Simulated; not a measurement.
# Molecular dynamics of SiPH6F (part 1 of 5)

SiPH6F, computed with RKS CAM-B3LYP-D4/def2-SVP.

It belongs to a series of runs on one base structure; here: dynamics from the highest image of the converged band. Figures and captions count atoms from 1; the log counts them from 0 in places.

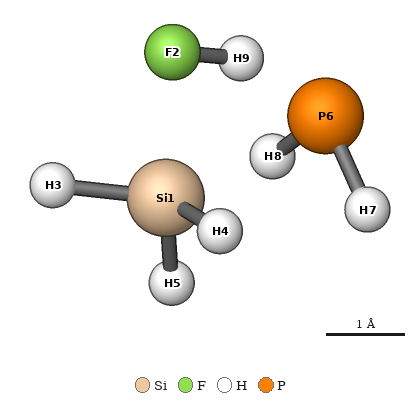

The structure as given in the input (ball-and-stick view, seen at a tilt; atoms are numbered from 1 in the order of the input).

## Key numbers

| quantity | value |
| --- | --- |
| outcome | finished |
| mean temperature over the second half | 2613 K |
| trajectory | 200 steps, 100 fs |
| ensemble | nve |
| temperature in the input | 100.0 K |
| time step | 0.5 fs |
| potential energy (last step) | −19973.5146 eV |
| mean-field energy (last step) | −19973.4441 eV |
| largest force (length of the vector) (last step) | 2.626 eV/Å |
| hardware | 2 threads of Arm Neoverse N1, 24 GiB of memory available, shared host |
| wall time | 7.8 min (CPU time 15 min) |
| peak memory | 0.21 GiB |

## Remarks

So short a trajectory is not equilibrated.

## Input file
```yaml
crystal:
  periodic: [false, false, false]
  atoms:
    - { symbol: Si, position_ang: [-0.221938, -0.182188, 0.02288] }
    - { symbol: F, position_ang: [0.105268, 0.839744, 1.623019] }
    - { symbol: H, position_ang: [1.207808, -0.57483, 0.135029] }
    - { symbol: H, position_ang: [-0.449179, 0.981093, -0.861715] }
    - { symbol: H, position_ang: [-0.835106, -1.385981, -0.609688] }
    - { symbol: P, position_ang: [-2.505573, -0.130132, 1.501576] }
    - { symbol: H, position_ang: [-2.983215, 0.065781, 0.183081] }
    - { symbol: H, position_ang: [-2.383709, -1.540038, 1.461603] }
    - { symbol: H, position_ang: [-0.972954, 0.614453, 1.788316] }
basis:
  gaussian: { orbitals: def2-SVP }
hamiltonian:
  xc: cam_b3lyp
  dispersion: d4
md:
  timestep: 0.5
  n_steps: 200
  ensemble: nve
  temperature: 100.0
  initial_velocities: maxwell_boltzmann
  seed: 10773
```

Run as:
```bash
dft run input.yaml --threads 2 --pin off --max-ram 3072MiB --backend cpu --events-out ev --progress --plain --runs-dir out
```

## What the program printed
```
Engine: dft, aarch64-unknown-linux-gnu
Functional definition: CAM-B3LYP
  parameter alpha = 0.19
  parameter beta = 0.46
  parameter omega = 0.33/bohr
  parameter ac = 0.81
  exchange = (1 - alpha - beta)*b88_x + beta*b88_x_sr(omega) + alpha*exact_x + beta*exact_x_lr(omega)
  correlation = (1 - ac)*vwn5_c + ac*lyp_c
820 factors; integrals over basis functions are off by at most 3.1e-4 eV
321 factors; integrals over basis functions are off by at most 8.1e-7 eV
mean field evaluation 1: about -19969.9146 eV, gradient 2.6e1 eV
mean field evaluation 2: about -19969.4060 eV, gradient 3.4e1 eV
mean field evaluation 4: about -19971.0382 eV, gradient 7.9e-1 eV
mean field evaluation 8: about -19971.0417 eV, gradient 7.1e-3 eV
mean field -19971.04173742 eV, -733.9222469919 hartree, gradient 2.6e-5 eV, S^2 0.000000; 0 other end points of the search recorded, 0 dependent functions left out
the calculation of the forces begins
reference -19971.04184951 eV, -733.9222511112 hartree; 22, 22 occupied and 58, 58 virtual orbitals, 820 factors
md step     0: t =     0.00 fs  T =   100.0 K  F+E_penalty+E_count = -19971.18376994 eV  E_kin = 0.090482 eV  conserved = -19971.09328794 eV  (24 SCF iters)
these checks for a lower state are left out or cut short: starts, cluster_reference, orbital_swaps, neighbouring_geometries, increment
820 factors; integrals over basis functions are off by at most 3.2e-4 eV
321 factors; integrals over basis functions are off by at most 8.1e-7 eV
mean field evaluation 16: about -19971.0383 eV, gradient 1.8e-3 eV
mean field -19971.03970987 eV, -733.9221724807 hartree, gradient 2.2e-5 eV, S^2 0.000000; 0 other end points of the search recorded, 0 dependent functions left out
the calculation of the forces begins
reference -19971.03982188 eV, -733.9221765971 hartree; 22, 22 occupied and 58, 58 virtual orbitals, 820 factors
md step     1: t =     0.50 fs  T =    97.9 K  F+E_penalty+E_count = -19971.18179882 eV  E_kin = 0.088538 eV  conserved = -19971.09326061 eV  (24 SCF iters)
[... from here on the SCF iterations and repeated set-up lines of each step are left out, up to the last step ...]
md step     2: t =     1.00 fs  T =    92.0 K  F+E_penalty+E_count = -19971.17644147 eV  E_kin = 0.083242 eV  conserved = -19971.09319897 eV  (24 SCF iters)
md step     3: t =     1.50 fs  T =    83.5 K  F+E_penalty+E_count = -19971.16864915 eV  E_kin = 0.075534 eV  conserved = -19971.09311481 eV  (24 SCF iters)
md step     4: t =     2.00 fs  T =    73.7 K  F+E_penalty+E_count = -19971.15973339 eV  E_kin = 0.066710 eV  conserved = -19971.09302349 eV  (24 SCF iters)
md step     5: t =     2.50 fs  T =    64.3 K  F+E_penalty+E_count = -19971.15112432 eV  E_kin = 0.058184 eV  conserved = -19971.09294070 eV  (25 SCF iters)
md step     6: t =     3.00 fs  T =    56.6 K  F+E_penalty+E_count = -19971.14412107 eV  E_kin = 0.051240 eV  conserved = -19971.09288060 eV  (25 SCF iters)
md step     7: t =     3.50 fs  T =    51.7 K  F+E_penalty+E_count = -19971.13967378 eV  E_kin = 0.046822 eV  conserved = -19971.09285135 eV  (26 SCF iters)
md step     8: t =     4.00 fs  T =    50.2 K  F+E_penalty+E_count = -19971.13824229 eV  E_kin = 0.045386 eV  conserved = -19971.09285648 eV  (26 SCF iters)
md step     9: t =     4.50 fs  T =    51.8 K  F+E_penalty+E_count = -19971.13974615 eV  E_kin = 0.046854 eV  conserved = -19971.09289237 eV  (26 SCF iters)
md step    10: t =     5.00 fs  T =    56.0 K  F+E_penalty+E_count = -19971.14362073 eV  E_kin = 0.050671 eV  conserved = -19971.09294976 eV  (25 SCF iters)
md step    11: t =     5.50 fs  T =    61.8 K  F+E_penalty+E_count = -19971.14896319 eV  E_kin = 0.055948 eV  conserved = -19971.09301557 eV  (26 SCF iters)
md step    12: t =     6.00 fs  T =    68.2 K  F+E_penalty+E_count = -19971.15474072 eV  E_kin = 0.061666 eV  conserved = -19971.09307514 eV  (25 SCF iters)
md step    13: t =     6.50 fs  T =    73.9 K  F+E_penalty+E_count = -19971.16002444 eV  E_kin = 0.066910 eV  conserved = -19971.09311464 eV  (26 SCF iters)
md step    14: t =     7.00 fs  T =    78.6 K  F+E_penalty+E_count = -19971.16420918 eV  E_kin = 0.071086 eV  conserved = -19971.09312349 eV  (25 SCF iters)
md step    15: t =     7.50 fs  T =    81.9 K  F+E_penalty+E_count = -19971.16717995 eV  E_kin = 0.074083 eV  conserved = -19971.09309659 eV  (26 SCF iters)
md step    16: t =     8.00 fs  T =    84.4 K  F+E_penalty+E_count = -19971.16938980 eV  E_kin = 0.076354 eV  conserved = -19971.09303616 eV  (25 SCF iters)
md step    17: t =     8.50 fs  T =    87.2 K  F+E_penalty+E_count = -19971.17182160 eV  E_kin = 0.078869 eV  conserved = -19971.09295238 eV  (26 SCF iters)
md step    18: t =     9.00 fs  T =    91.7 K  F+E_penalty+E_count = -19971.17582461 eV  E_kin = 0.082962 eV  conserved = -19971.09286250 eV  (26 SCF iters)
md step    19: t =     9.50 fs  T =    99.5 K  F+E_penalty+E_count = -19971.18284461 eV  E_kin = 0.090057 eV  conserved = -19971.09278780 eV  (25 SCF iters)
md step    20: t =    10.00 fs  T =   112.0 K  F+E_penalty+E_count = -19971.19409914 eV  E_kin = 0.101353 eV  conserved = -19971.09274661 eV  (26 SCF iters)
md step    21: t =    10.50 fs  T =   129.9 K  F+E_penalty+E_count = -19971.21028386 eV  E_kin = 0.117532 eV  conserved = -19971.09275208 eV  (26 SCF iters)
md step    22: t =    11.00 fs  T =   153.1 K  F+E_penalty+E_count = -19971.23138002 eV  E_kin = 0.138573 eV  conserved = -19971.09280696 eV  (25 SCF iters)
md step    23: t =    11.50 fs  T =   180.9 K  F+E_penalty+E_count = -19971.25661885 eV  E_kin = 0.163714 eV  conserved = -19971.09290467 eV  (26 SCF iters)
md step    24: t =    12.00 fs  T =   211.7 K  F+E_penalty+E_count = -19971.28459594 eV  E_kin = 0.191565 eV  conserved = -19971.09303132 eV  (25 SCF iters)
md step    25: t =    12.50 fs  T =   243.5 K  F+E_penalty+E_count = -19971.31349397 eV  E_kin = 0.220324 eV  conserved = -19971.09316994 eV  (24 SCF iters)
md step    26: t =    13.00 fs  T =   274.1 K  F+E_penalty+E_count = -19971.34135622 eV  E_kin = 0.248053 eV  conserved = -19971.09330340 eV  (24 SCF iters)
md step    27: t =    13.50 fs  T =   301.7 K  F+E_penalty+E_count = -19971.36637349 eV  E_kin = 0.272960 eV  conserved = -19971.09341356 eV  (24 SCF iters)
md step    28: t =    14.00 fs  T =   324.6 K  F+E_penalty+E_count = -19971.38718446 eV  E_kin = 0.293706 eV  conserved = -19971.09347807 eV  (24 SCF iters)
md step    29: t =    14.50 fs  T =   342.3 K  F+E_penalty+E_count = -19971.40321116 eV  E_kin = 0.309739 eV  conserved = -19971.09347249 eV  (24 SCF iters)
md step    30: t =    15.00 fs  T =   355.5 K  F+E_penalty+E_count = -19971.41500911 eV  E_kin = 0.321633 eV  conserved = -19971.09337629 eV  (24 SCF iters)
md step    31: t =    15.50 fs  T =   366.2 K  F+E_penalty+E_count = -19971.42453405 eV  E_kin = 0.331348 eV  conserved = -19971.09318633 eV  (24 SCF iters)
md step    32: t =    16.00 fs  T =   378.2 K  F+E_penalty+E_count = -19971.43512895 eV  E_kin = 0.342197 eV  conserved = -19971.09293201 eV  (25 SCF iters)
md step    33: t =    16.50 fs  T =   396.0 K  F+E_penalty+E_count = -19971.45102141 eV  E_kin = 0.358342 eV  conserved = -19971.09267966 eV  (25 SCF iters, 3 dispersion substeps)
md step    34: t =    17.00 fs  T =   424.1 K  F+E_penalty+E_count = -19971.47628300 eV  E_kin = 0.383767 eV  conserved = -19971.09251621 eV  (24 SCF iters, 3 dispersion substeps)
md step    35: t =    17.50 fs  T =   465.3 K  F+E_penalty+E_count = -19971.51351494 eV  E_kin = 0.421003 eV  conserved = -19971.09251148 eV  (24 SCF iters, 3 dispersion substeps)
md step    36: t =    18.00 fs  T =   519.6 K  F+E_penalty+E_count = -19971.56281354 eV  E_kin = 0.470133 eV  conserved = -19971.09268094 eV  (24 SCF iters, 3 dispersion substeps)
md step    37: t =    18.50 fs  T =   584.2 K  F+E_penalty+E_count = -19971.62155975 eV  E_kin = 0.528586 eV  conserved = -19971.09297376 eV  (24 SCF iters, 3 dispersion substeps)
md step    38: t =    19.00 fs  T =   654.2 K  F+E_penalty+E_count = -19971.68520033 eV  E_kin = 0.591904 eV  conserved = -19971.09329639 eV  (24 SCF iters, 3 dispersion substeps)
md step    39: t =    19.50 fs  T =   724.0 K  F+E_penalty+E_count = -19971.74867808 eV  E_kin = 0.655124 eV  conserved = -19971.09355444 eV  (24 SCF iters, 3 dispersion substeps)
md step    40: t =    20.00 fs  T =   789.3 K  F+E_penalty+E_count = -19971.80789184 eV  E_kin = 0.714205 eV  conserved = -19971.09368718 eV  (24 SCF iters, 3 dispersion substeps)
md step    41: t =    20.50 fs  T =   847.7 K  F+E_penalty+E_count = -19971.86066705 eV  E_kin = 0.766988 eV  conserved = -19971.09367861 eV  (25 SCF iters, 3 dispersion substeps)
md step    42: t =    21.00 fs  T =   899.1 K  F+E_penalty+E_count = -19971.90704445 eV  E_kin = 0.813494 eV  conserved = -19971.09355001 eV  (25 SCF iters, 3 dispersion substeps)
md step    43: t =    21.50 fs  T =   945.6 K  F+E_penalty+E_count = -19971.94898388 eV  E_kin = 0.855639 eV  conserved = -19971.09334440 eV  (25 SCF iters, 3 dispersion substeps)
md step    44: t =    22.00 fs  T =   990.9 K  F+E_penalty+E_count = -19971.98971008 eV  E_kin = 0.896598 eV  conserved = -19971.09311237 eV  (25 SCF iters, 3 dispersion substeps)
md step    45: t =    22.50 fs  T =  1038.9 K  F+E_penalty+E_count = -19972.03291750 eV  E_kin = 0.940015 eV  conserved = -19971.09290288 eV  (25 SCF iters, 3 dispersion substeps)
md step    46: t =    23.00 fs  T =  1093.3 K  F+E_penalty+E_count = -19972.08198714 eV  E_kin = 0.989229 eV  conserved = -19971.09275788 eV  (25 SCF iters, 3 dispersion substeps)
md step    47: t =    23.50 fs  T =  1156.7 K  F+E_penalty+E_count = -19972.13931278 eV  E_kin = 1.046605 eV  conserved = -19971.09270800 eV  (25 SCF iters, 3 dispersion substeps)
md step    48: t =    24.00 fs  T =  1230.1 K  F+E_penalty+E_count = -19972.20580622 eV  E_kin = 1.113036 eV  conserved = -19971.09277001 eV  (25 SCF iters, 3 dispersion substeps)
md step    49: t =    24.50 fs  T =  1312.6 K  F+E_penalty+E_count = -19972.28063179 eV  E_kin = 1.187688 eV  conserved = -19971.09294377 eV  (24 SCF iters, 3 dispersion substeps)
md step    50: t =    25.00 fs  T =  1401.4 K  F+E_penalty+E_count = -19972.36121303 eV  E_kin = 1.268003 eV  conserved = -19971.09321045 eV  (24 SCF iters, 3 dispersion substeps)
md step    51: t =    25.50 fs  T =  1492.0 K  F+E_penalty+E_count = -19972.44354017 eV  E_kin = 1.350009 eV  conserved = -19971.09353103 eV  (23 SCF iters, 3 dispersion substeps)
md step    52: t =    26.00 fs  T =  1579.3 K  F+E_penalty+E_count = -19972.52279003 eV  E_kin = 1.428942 eV  conserved = -19971.09384844 eV  (23 SCF iters, 3 dispersion substeps)
md step    53: t =    26.50 fs  T =  1657.9 K  F+E_penalty+E_count = -19972.59422126 eV  E_kin = 1.500127 eV  conserved = -19971.09409445 eV  (23 SCF iters, 3 dispersion substeps)
md step    54: t =    27.00 fs  T =  1724.1 K  F+E_penalty+E_count = -19972.65422676 eV  E_kin = 1.560022 eV  conserved = -19971.09420450 eV  (23 SCF iters, 3 dispersion substeps)
md step    55: t =    27.50 fs  T =  1776.2 K  F+E_penalty+E_count = -19972.70130446 eV  E_kin = 1.607163 eV  conserved = -19971.09414144 eV  (23 SCF iters, 3 dispersion substeps)
md step    56: t =    28.00 fs  T =  1815.5 K  F+E_penalty+E_count = -19972.73658878 eV  E_kin = 1.642667 eV  conserved = -19971.09392150 eV  (23 SCF iters, 3 dispersion substeps)
md step    57: t =    28.50 fs  T =  1845.6 K  F+E_penalty+E_count = -19972.76357919 eV  E_kin = 1.669959 eV  conserved = -19971.09362003 eV  (23 SCF iters, 3 dispersion substeps)
md step    58: t =    29.00 fs  T =  1871.8 K  F+E_penalty+E_count = -19972.78696735 eV  E_kin = 1.693613 eV  conserved = -19971.09335431 eV  (23 SCF iters, 3 dispersion substeps)
md step    59: t =    29.50 fs  T =  1898.3 K  F+E_penalty+E_count = -19972.81088784 eV  E_kin = 1.717658 eV  conserved = -19971.09322950 eV  (23 SCF iters, 3 dispersion substeps)
md step    60: t =    30.00 fs  T =  1927.5 K  F+E_penalty+E_count = -19972.83735136 eV  E_kin = 1.744064 eV  conserved = -19971.09328778 eV  (23 SCF iters, 3 dispersion substeps)
md step    61: t =    30.50 fs  T =  1958.5 K  F+E_penalty+E_count = -19972.86561578 eV  E_kin = 1.772128 eV  conserved = -19971.09348826 eV  (22 SCF iters, 3 dispersion substeps)
md step    62: t =    31.00 fs  T =  1988.3 K  F+E_penalty+E_count = -19972.89277392 eV  E_kin = 1.799038 eV  conserved = -19971.09373563 eV  (23 SCF iters, 3 dispersion substeps)
md step    63: t =    31.50 fs  T =  2012.8 K  F+E_penalty+E_count = -19972.91516138 eV  E_kin = 1.821230 eV  conserved = -19971.09393177 eV  (23 SCF iters, 3 dispersion substeps)
md step    64: t =    32.00 fs  T =  2028.9 K  F+E_penalty+E_count = -19972.92984025 eV  E_kin = 1.835825 eV  conserved = -19971.09401485 eV  (23 SCF iters, 3 dispersion substeps)
md step    65: t =    32.50 fs  T =  2035.3 K  F+E_penalty+E_count = -19972.93556397 eV  E_kin = 1.841593 eV  conserved = -19971.09397096 eV  (23 SCF iters, 3 dispersion substeps)
md step    66: t =    33.00 fs  T =  2032.7 K  F+E_penalty+E_count = -19972.93303623 eV  E_kin = 1.839215 eV  conserved = -19971.09382123 eV  (23 SCF iters, 3 dispersion substeps)
md step    67: t =    33.50 fs  T =  2023.6 K  F+E_penalty+E_count = -19972.92462648 eV  E_kin = 1.831024 eV  conserved = -19971.09360216 eV  (23 SCF iters, 3 dispersion substeps)
md step    68: t =    34.00 fs  T =  2012.0 K  F+E_penalty+E_count = -19972.91382274 eV  E_kin = 1.820470 eV  conserved = -19971.09335249 eV  (23 SCF iters, 3 dispersion substeps)
md step    69: t =    34.50 fs  T =  2002.1 K  F+E_penalty+E_count = -19972.90463425 eV  E_kin = 1.811529 eV  conserved = -19971.09310528 eV  (23 SCF iters, 3 dispersion substeps)
md step    70: t =    35.00 fs  T =  1998.4 K  F+E_penalty+E_count = -19972.90105203 eV  E_kin = 1.808163 eV  conserved = -19971.09288882 eV  (23 SCF iters, 3 dispersion substeps)
md step    71: t =    35.50 fs  T =  2004.7 K  F+E_penalty+E_count = -19972.90658086 eV  E_kin = 1.813853 eV  conserved = -19971.09272782 eV  (23 SCF iters, 3 dispersion substeps)
md step    72: t =    36.00 fs  T =  2023.8 K  F+E_penalty+E_count = -19972.92383392 eV  E_kin = 1.831192 eV  conserved = -19971.09264212 eV  (23 SCF iters, 3 dispersion substeps)
md step    73: t =    36.50 fs  T =  2057.4 K  F+E_penalty+E_count = -19972.95419932 eV  E_kin = 1.861553 eV  conserved = -19971.09264628 eV  (23 SCF iters, 3 dispersion substeps)
md step    74: t =    37.00 fs  T =  2105.2 K  F+E_penalty+E_count = -19972.99760683 eV  E_kin = 1.904861 eV  conserved = -19971.09274562 eV  (22 SCF iters, 3 dispersion substeps)
md step    75: t =    37.50 fs  T =  2165.6 K  F+E_penalty+E_count = -19973.05244738 eV  E_kin = 1.959513 eV  conserved = -19971.09293417 eV  (23 SCF iters, 3 dispersion substeps)
md step    76: t =    38.00 fs  T =  2235.2 K  F+E_penalty+E_count = -19973.11568300 eV  E_kin = 2.022491 eV  conserved = -19971.09319230 eV  (23 SCF iters, 3 dispersion substeps)
md step    77: t =    38.50 fs  T =  2309.5 K  F+E_penalty+E_count = -19973.18316655 eV  E_kin = 2.089678 eV  conserved = -19971.09348843 eV  (23 SCF iters, 3 dispersion substeps)
md step    78: t =    39.00 fs  T =  2383.2 K  F+E_penalty+E_count = -19973.25015237 eV  E_kin = 2.156371 eV  conserved = -19971.09378163 eV  (23 SCF iters, 3 dispersion substeps)
md step    79: t =    39.50 fs  T =  2451.2 K  F+E_penalty+E_count = -19973.31195804 eV  E_kin = 2.217933 eV  conserved = -19971.09402477 eV  (23 SCF iters, 3 dispersion substeps)
md step    80: t =    40.00 fs  T =  2509.4 K  F+E_penalty+E_count = -19973.36471824 eV  E_kin = 2.270549 eV  conserved = -19971.09416948 eV  (23 SCF iters, 3 dispersion substeps)
md step    81: t =    40.50 fs  T =  2555.2 K  F+E_penalty+E_count = -19973.40613414 eV  E_kin = 2.311956 eV  conserved = -19971.09417765 eV  (23 SCF iters, 3 dispersion substeps)
md step    82: t =    41.00 fs  T =  2588.4 K  F+E_penalty+E_count = -19973.43604654 eV  E_kin = 2.342010 eV  conserved = -19971.09403625 eV  (23 SCF iters, 3 dispersion substeps)
md step    83: t =    41.50 fs  T =  2611.4 K  F+E_penalty+E_count = -19973.45659994 eV  E_kin = 2.362827 eV  conserved = -19971.09377326 eV  (23 SCF iters, 3 dispersion substeps)
md step    84: t =    42.00 fs  T =  2628.5 K  F+E_penalty+E_count = -19973.47177342 eV  E_kin = 2.378311 eV  conserved = -19971.09346207 eV  (23 SCF iters, 3 dispersion substeps)
md step    85: t =    42.50 fs  T =  2644.8 K  F+E_penalty+E_count = -19973.48623271 eV  E_kin = 2.393029 eV  conserved = -19971.09320416 eV  (24 SCF iters, 3 dispersion substeps)
md step    86: t =    43.00 fs  T =  2664.3 K  F+E_penalty+E_count = -19973.50378458 eV  E_kin = 2.410696 eV  conserved = -19971.09308907 eV  (24 SCF iters, 3 dispersion substeps)
md step    87: t =    43.50 fs  T =  2688.8 K  F+E_penalty+E_count = -19973.52602455 eV  E_kin = 2.432871 eV  conserved = -19971.09315346 eV  (24 SCF iters, 3 dispersion substeps)
md step    88: t =    44.00 fs  T =  2717.0 K  F+E_penalty+E_count = -19973.55178605 eV  E_kin = 2.458423 eV  conserved = -19971.09336308 eV  (24 SCF iters, 3 dispersion substeps)
md step    89: t =    44.50 fs  T =  2745.3 K  F+E_penalty+E_count = -19973.57764257 eV  E_kin = 2.484007 eV  conserved = -19971.09363522 eV  (24 SCF iters, 3 dispersion substeps)
md step    90: t =    45.00 fs  T =  2768.8 K  F+E_penalty+E_count = -19973.59916743 eV  E_kin = 2.505291 eV  conserved = -19971.09387651 eV  (23 SCF iters, 3 dispersion substeps)
md step    91: t =    45.50 fs  T =  2783.2 K  F+E_penalty+E_count = -19973.61235600 eV  E_kin = 2.518334 eV  conserved = -19971.09402170 eV  (23 SCF iters, 3 dispersion substeps)
md step    92: t =    46.00 fs  T =  2785.8 K  F+E_penalty+E_count = -19973.61465799 eV  E_kin = 2.520611 eV  conserved = -19971.09404680 eV  (23 SCF iters, 3 dispersion substeps)
md step    93: t =    46.50 fs  T =  2775.6 K  F+E_penalty+E_count = -19973.60539628 eV  E_kin = 2.511434 eV  conserved = -19971.09396237 eV  (23 SCF iters, 3 dispersion substeps)
md step    94: t =    47.00 fs  T =  2754.0 K  F+E_penalty+E_count = -19973.58564825 eV  E_kin = 2.491850 eV  conserved = -19971.09379803 eV  (23 SCF iters, 3 dispersion substeps)
md step    95: t =    47.50 fs  T =  2723.4 K  F+E_penalty+E_count = -19973.55781070 eV  E_kin = 2.464222 eV  conserved = -19971.09358909 eV  (23 SCF iters, 3 dispersion substeps)
md step    96: t =    48.00 fs  T =  2687.5 K  F+E_penalty+E_count = -19973.52505521 eV  E_kin = 2.431687 eV  conserved = -19971.09336841 eV  (23 SCF iters, 3 dispersion substeps)
md step    97: t =    48.50 fs  T =  2649.9 K  F+E_penalty+E_count = -19973.49080160 eV  E_kin = 2.397638 eV  conserved = -19971.09316375 eV  (23 SCF iters, 3 dispersion substeps)
md step    98: t =    49.00 fs  T =  2614.1 K  F+E_penalty+E_count = -19973.45826252 eV  E_kin = 2.365265 eV  conserved = -19971.09299750 eV  (23 SCF iters, 3 dispersion substeps)
md step    99: t =    49.50 fs  T =  2583.0 K  F+E_penalty+E_count = -19973.43007362 eV  E_kin = 2.337188 eV  conserved = -19971.09288567 eV  (23 SCF iters, 3 dispersion substeps)
md step   100: t =    50.00 fs  T =  2558.7 K  F+E_penalty+E_count = -19973.40801893 eV  E_kin = 2.315181 eV  conserved = -19971.09283755 eV  (23 SCF iters, 3 dispersion substeps)
md step   101: t =    50.50 fs  T =  2542.0 K  F+E_penalty+E_count = -19973.39286755 eV  E_kin = 2.300011 eV  conserved = -19971.09285687 eV  (23 SCF iters, 3 dispersion substeps)
md step   102: t =    51.00 fs  T =  2532.4 K  F+E_penalty+E_count = -19973.38432879 eV  E_kin = 2.291393 eV  conserved = -19971.09293594 eV  (23 SCF iters, 3 dispersion substeps)
```
